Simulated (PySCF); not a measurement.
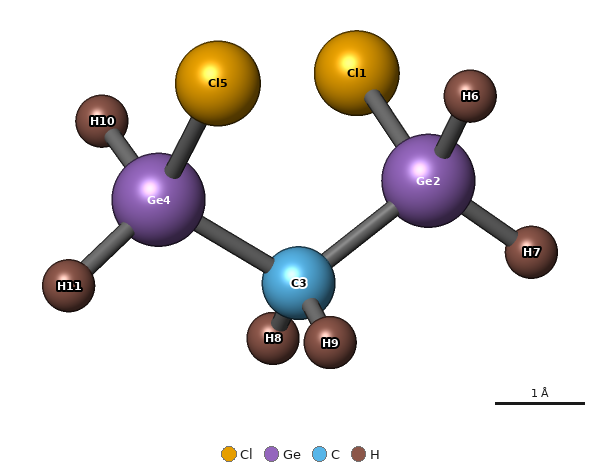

**Figure 1.** The structure (ball-and-stick view, seen at a tilt; atoms are numbered from 1 in the order of the input). Sticks mark near contacts.

**CH6Cl2Ge2: one change and its effect**

System: CH6Cl2Ge2, SMILES [Cl][GeH2][CH2][GeH2][Cl].
Method of run 1: TDDFT B3LYP/def2-SVPD, vertical, gas phase, core orbitals frozen in the response (PySCF 2.14.0).

The geometry comes from this level: PBE0-D3(BJ)/def2-SVP. Text and figures count atoms from 1; the logs count them from 0 in places.

### Input file, run 1
```
{"job": {"kind": "uv", "xc": "B3LYP", "basis": "def2-SVPD", "ip": true}, "charge": 0, "multiplicity": 1}
Cl     1.767775     3.124795    -0.132183
Ge     2.095990     1.257740     0.926568
C      0.608789     0.109150     0.417260
Ge    -1.151134     0.805624     0.873638
Cl    -1.115103     1.209975     3.008806
H      2.127014     1.581356     2.423619
H      3.439706     0.701626     0.428561
H      0.652915    -0.040932    -0.673749
H      0.733647    -0.874447     0.898651
H     -1.470028     2.128791     0.169869
H     -2.247041    -0.248319     0.646145
```

The first line tells a small driver script what to run in PySCF; the rest is the geometry in Å.

Launched with:
```bash
OMP_NUM_THREADS=1 python <driver script> task.json out
```

Hardware: 1 CPU thread, shared host.

### Output (run 1)
```
coarse grid: 47480 points
cycle   1  E = -5115.4137611484  dE = -9.969e-01  |g| = 7.458e-01  |ddm| = 3.865e+00
cycle   2  E = -5115.3489274133  dE =  6.483e-02  |g| = 9.595e-01  |ddm| = 1.727e+00
cycle   3  E = -5115.5052814096  dE = -1.564e-01  |g| = 2.979e-02  |ddm| = 1.029e+00
cycle   4  E = -5115.5054959682  dE = -2.146e-04  |g| = 1.794e-02  |ddm| = 7.174e-02
cycle   5  E = -5115.5055801353  dE = -8.417e-05  |g| = 4.339e-03  |ddm| = 2.377e-02
cycle   6  E = -5115.5055847758  dE = -4.640e-06  |g| = 1.327e-03  |ddm| = 6.152e-03
final grid: 93008 points
cycle   7  E = -5115.5055036680  dE =  6.309e-07  |g| = 2.049e-03  |ddm| = 5.490e-03
cycle   8  E = -5115.5055018795  dE =  1.788e-06  |g| = 3.242e-03  |ddm| = 6.578e-03
cycle   9  E = -5115.5055049167  dE = -3.037e-06  |g| = 1.443e-04  |ddm| = 3.912e-03
cycle  10  E = -5115.5055049224  dE = -5.766e-09  |g| = 2.686e-05  |ddm| = 2.041e-04
cycle  11  E = -5115.5055049226  dE = -1.446e-10  |g| = 3.416e-06  |ddm| = 2.921e-05
converged SCF energy = -5115.5055049226

Static polarisability (au): isotropic 100.233, principal 93.511 96.395 110.793

Singlet excitations
state   eV       nm        f      main configurations
  1   6.6495    186.5   0.00541   H->L 0.49, H->L+1 0.29, H-3->L 0.12
  2   6.6622    186.1   0.00366   H->L+1 0.47, H->L 0.33, H-3->L+1 0.10
  3   6.7014    185.0   0.01319   H-1->L+1 0.36, H-2->L 0.34, H-1->L 0.21
  4   6.7145    184.7   0.01324   H-1->L 0.33, H-2->L+1 0.29, H-1->L+1 0.26
  5   7.0909    174.8   0.02394   H-3->L 0.54, H-3->L+1 0.12, H->L 0.08
  6   7.1202    174.1   0.00764   H-3->L+1 0.68
  7   7.1304    173.9   0.01171   H-2->L 0.43, H-1->L+1 0.18, H-3->L 0.17
  8   7.1571    173.2   0.00449   H-2->L+1 0.56, H-1->L 0.18, H-1->L+1 0.14
  9   7.3905    167.8   0.01246   H->L+2 0.95
 10   7.5194    164.9   0.00244   H-1->L+2 0.95

Triplet excitations (Tamm-Dancoff, eV): 6.2728 6.2903 6.2958 6.3135
Vertical ionisation energy (delta-SCF) = 10.2554 eV
```

For run 2 the input was changed thus:
```diff
-"xc": "B3LYP"
+"xc": "BHandHLYP"
```

Predict how the results change.

The total energies belong to different methods, so their difference says nothing on which is more stable or more accurate. The HOMO goes from −8.37 to −9.78 eV. The LUMO goes from −0.73 to 0.33 eV. The dipole moment goes from 2.96 to 3.07 D. The lowest excitation goes from 6.65 to 7.30 eV. The strongest computed line goes from 7.09 to 8.47 eV (the strongest in each run, whichever transition that is). The functional changes from B3LYP to BHandHLYP. The SCF takes 10 iterations against 11.

### Output (run 2)
```
coarse grid: 47480 points
cycle   1  E = -5115.2516255558  dE = -1.029e+00  |g| = 5.585e-01  |ddm| = 3.719e+00
cycle   2  E = -5115.2691484950  dE = -1.752e-02  |g| = 5.419e-01  |ddm| = 1.252e+00
cycle   3  E = -5115.3176773055  dE = -4.853e-02  |g| = 2.162e-02  |ddm| = 5.796e-01
cycle   4  E = -5115.3177989566  dE = -1.217e-04  |g| = 1.198e-02  |ddm| = 6.844e-02
cycle   5  E = -5115.3178372564  dE = -3.830e-05  |g| = 2.132e-03  |ddm| = 1.920e-02
cycle   6  E = -5115.3178383756  dE = -1.119e-06  |g| = 8.718e-04  |ddm| = 3.920e-03
final grid: 93008 points
cycle   7  E = -5115.3177888350  dE = -9.973e-09  |g| = 9.146e-04  |ddm| = 3.005e-03
cycle   8  E = -5115.3177887950  dE =  3.994e-08  |g| = 9.948e-04  |ddm| = 2.179e-03
cycle   9  E = -5115.3177890731  dE = -2.781e-07  |g| = 2.051e-05  |ddm| = 1.126e-03
cycle  10  E = -5115.3177890733  dE = -1.437e-10  |g| = 6.835e-06  |ddm| = 3.841e-05
converged SCF energy = -5115.3177890733

Static polarisability (au): isotropic 96.239, principal 90.182 92.899 105.636

Singlet excitations
state   eV       nm        f      main configurations
  1   7.3031    169.8   0.01227   H->L+1 0.41, H-3->L 0.19, H-1->L 0.12
  2   7.3274    169.2   0.01393   H-1->L+1 0.41, H-2->L 0.30
  3   7.3486    168.7   0.00770   H->L 0.32, H-1->L 0.19, H-2->L+1 0.14
  4   7.3520    168.6   0.00980   H->L+1 0.19, H-3->L+1 0.17, H-2->L+1 0.16
  5   8.1553    152.0   0.13371   H-3->L 0.32, H->L+2 0.23, H->L+1 0.14
  6   8.2590    150.1   0.00311   H-3->L+1 0.41, H->L 0.25, H-4->L 0.08
  7   8.2639    150.0   0.04568   H->L+2 0.60, H->L+1 0.09
  8   8.3230    149.0   0.01592   H-1->L+2 0.44, H-2->L 0.20, H-1->L+1 0.11
  9   8.4124    147.4   0.00213   H-2->L+2 0.36, H-2->L+1 0.19, H-1->L 0.18
 10   8.4662    146.4   0.15990   H->L+3 0.70

Triplet excitations (Tamm-Dancoff, eV): 6.8360 6.8505 6.8931 6.9059
Vertical ionisation energy (delta-SCF) = 10.7109 eV
```

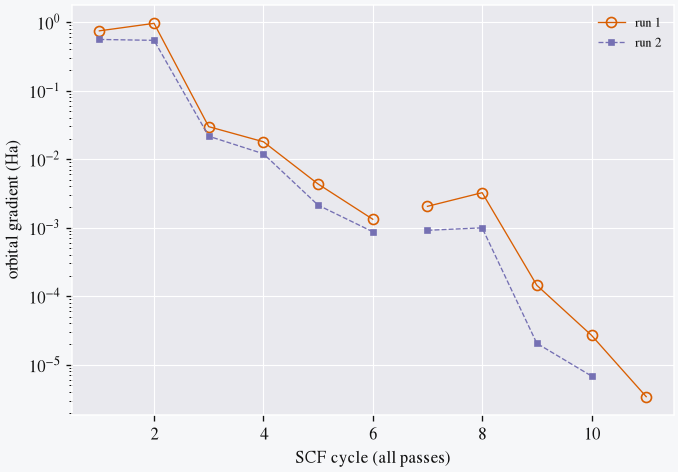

**Figure 2.** Convergence of the two runs: orbital gradient against the SCF cycle. A break in a curve parts two SCF passes (coarse and final grid). Run 1 takes 11 cycles in all, and run 2 takes 10.

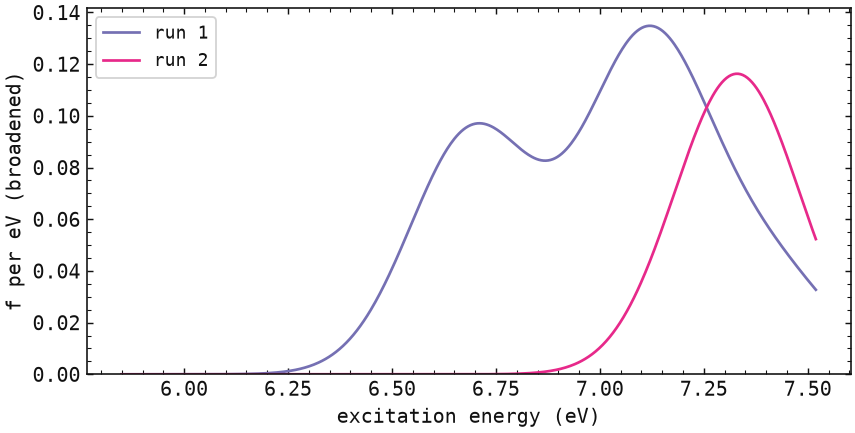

**Figure 3.** Absorption of the two runs from their computed states, each broadened by a Gaussian of 0.35 eV full width; the range ends where the shorter list of states ends.

### The two runs side by side

| quantity | run 1 | run 2 |
| --- | --- | --- |
| outcome | converged | converged |
| total energy (hartree) | −5115.505505 | −5115.317789 |
| HOMO (eV) | −8.37 | −9.78 |
| LUMO (eV) | −0.73 | 0.33 |
| dipole moment (D) | 2.96 | 3.07 |
| lowest excitation (eV) | 6.65 | 7.30 |
| SCF iterations | 11 | 10 |
| strongest computed line (eV) | 7.09 | 8.47 |
| basis functions | 198 | 198 |
| wall time (shared host) | 3 min | 3 min |

For both runs: Spin–orbit coupling is left out, which matters for the heavy atoms.

Hardware used for the timed runs behind this: one thread of Arm Neoverse V2. The machines were shared with other jobs.
